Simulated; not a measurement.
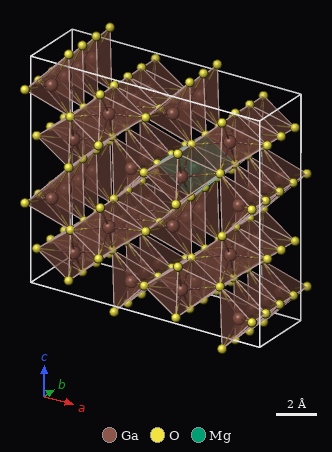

Starting structure of a defect cell of composition Ga₄₇O₇₂Mg (cell charge −1). A polyhedral model of the cell of the calculation, seen slightly off an axis.

Level of theory: DFT, HSE06, PAW, plane waves.

(plane-wave cutoff 420 eV; k-point mesh 1 × 1 × 1; mesh shifted by (0.25, 0.25, 0.25); no spin polarisation; atoms relaxed in a fixed cell; force threshold 0.03 eV/Å; at most 80 steps)

```
CELL_PARAMETERS angstrom
12.27748 0.00000 0.00088
0.00000 9.14177 0.00000
-2.75718 0.00000 11.28915
ATOMIC_POSITIONS crystal
Ga 0.40961 0.16638 0.10229
Ga 0.40833 0.16757 0.60203
Ga 0.40962 0.49965 0.10230
Ga 0.40832 0.49856 0.60203
Ga 0.40929 0.83302 0.10216
Ga 0.40916 0.83307 0.60235
Ga 0.15911 0.16666 0.15744
Ga 0.15819 0.16638 0.65766
Ga 0.15910 0.49939 0.15744
Ga 0.15819 0.49966 0.65766
Ga 0.15903 0.83302 0.15743
Ga 0.15830 0.83303 0.65747
Ga 0.09087 0.99988 0.39784
Ga 0.09029 0.99967 0.89813
Ga 0.09089 0.33302 0.39789
Ga 0.08949 0.33301 0.89756
Ga 0.09088 0.66615 0.39785
Ga 0.09028 0.66635 0.89813
Ga 0.91018 0.99967 0.10236
Ga 0.90890 0.99974 0.60250
Ga 0.90962 0.33302 0.10280
Ga 0.90834 0.33303 0.60462
Ga 0.91017 0.66638 0.10236
Ga 0.90890 0.66632 0.60250
Ga 0.65878 0.99982 0.15744
Ga 0.65845 0.00171 0.65681
Ga 0.65870 0.33301 0.15755
Ga 0.65878 0.66622 0.15743
Ga 0.65843 0.66432 0.65681
Ga 0.34130 0.99964 0.34280
Ga 0.34085 0.99978 0.84274
Ga 0.34240 0.33303 0.34354
Ga 0.34164 0.33303 0.84250
Ga 0.34129 0.66644 0.34280
Ga 0.34085 0.66628 0.84274
Ga 0.59148 0.16513 0.39961
Ga 0.59121 0.16552 0.89699
Ga 0.59145 0.50092 0.39959
Ga 0.59120 0.50053 0.89699
Ga 0.59026 0.83303 0.39859
Ga 0.59041 0.83303 0.89692
Ga 0.84117 0.16654 0.34351
Ga 0.83990 0.16725 0.84185
Ga 0.84117 0.49950 0.34351
Ga 0.83989 0.49879 0.84184
Ga 0.84182 0.83302 0.34211
Ga 0.84092 0.83301 0.84216
O 0.33312 0.16567 0.44430
O 0.33417 0.16664 0.94543
O 0.33311 0.50042 0.44429
O 0.33419 0.49943 0.94543
O 0.33380 0.83305 0.44505
O 0.33343 0.83303 0.94537
O 0.32673 0.16661 0.21827
O 0.32560 0.16564 0.71924
O 0.32673 0.49939 0.21827
O 0.32559 0.50038 0.71924
O 0.32638 0.83300 0.21822
O 0.32604 0.83301 0.71874
O 0.00414 0.16643 0.37188
O 0.00398 0.16584 0.87380
O 0.00414 0.49959 0.37189
O 0.00398 0.50018 0.87379
O 0.00464 0.83301 0.37160
O 0.00434 0.83301 0.87277
O 0.16564 0.99975 0.05517
O 0.16537 0.99972 0.55496
O 0.16519 0.33302 0.05473
O 0.16562 0.33302 0.55501
O 0.16562 0.66629 0.05517
O 0.16537 0.66632 0.55496
O 0.83681 0.99888 0.44460
O 0.83655 0.99913 0.94586
O 0.83628 0.33302 0.44598
O 0.83384 0.33303 0.94693
O 0.83682 0.66717 0.44460
O 0.83654 0.66692 0.94586
O 0.17327 0.99972 0.28129
O 0.17266 0.99951 0.78159
O 0.17352 0.33306 0.28148
O 0.17262 0.33305 0.78157
O 0.17327 0.66639 0.28130
O 0.17266 0.66660 0.78160
O 0.82709 0.99947 0.21834
O 0.82824 0.99802 0.71943
O 0.82705 0.33300 0.21923
O 0.83245 0.33298 0.72400
O 0.82709 0.66652 0.21834
O 0.82823 0.66795 0.71942
O 0.49599 0.99952 0.12755
O 0.49460 0.00015 0.62772
O 0.49611 0.33301 0.12801
O 0.49165 0.33307 0.62625
O 0.49599 0.66652 0.12756
O 0.49458 0.66600 0.62773
O 0.50268 0.99918 0.36984
O 0.50282 0.99933 0.87319
O 0.50454 0.33301 0.37178
O 0.50420 0.33302 0.87300
O 0.50267 0.66688 0.36984
O 0.50282 0.66673 0.87319
O 0.66452 0.16626 0.05513
O 0.66907 0.15904 0.55244
O 0.66451 0.49976 0.05513
O 0.66900 0.50696 0.55245
O 0.66469 0.83301 0.05474
O 0.66420 0.83301 0.55536
O 0.67335 0.16617 0.28134
O 0.67449 0.15942 0.78407
O 0.67334 0.49992 0.28135
O 0.67447 0.50660 0.78406
O 0.67330 0.83305 0.28176
O 0.67298 0.83304 0.78136
O 0.99681 0.16655 0.12905
O 0.99621 0.16618 0.62723
O 0.99680 0.49951 0.12906
O 0.99621 0.49989 0.62723
O 0.99708 0.83303 0.12907
O 0.99630 0.83303 0.62733
Mg 0.65894 0.33297 0.65765
```

**Where does the relaxation end?**

The largest moves, 0.034 Å, are those of O103 and O107. O103 goes roughly along −a. Largest moves by element: O 0.034 Å, Ga 0.010 Å, Mg 0.005 Å. The cell stays as it was. Among the contacts that change: O109–Mg120 2.140 → 2.150 Å, Ga26–O113 2.093 → 2.102 Å, Ga12–O59 2.013 → 2.006 Å, Ga42–O84 2.088 → 2.095 Å. The energy falls by 69.3 meV per cell of the calculation in 3 geometry steps. Largest force component: 0.18 eV/Å at the start, 0.014 eV/Å at the end.

Limits of the set-up: the cell is charged, on a uniform background, and energies carry no finite-size correction.

Time and hardware: the HSE06 relaxation behind this (120 atoms in its input) took 76 s (wall time) on one NVIDIA GB200 GPU, with 8 threads of Arm Neoverse V2. Launch command: `dft run in.yaml --threads 8 --pin off --max-ram 118750MiB --runs-dir r --events-out ev --progress --plain --backend cuda --devices 0, --max-vram 170GiB`. The host was shared with other jobs. The program was a development build.
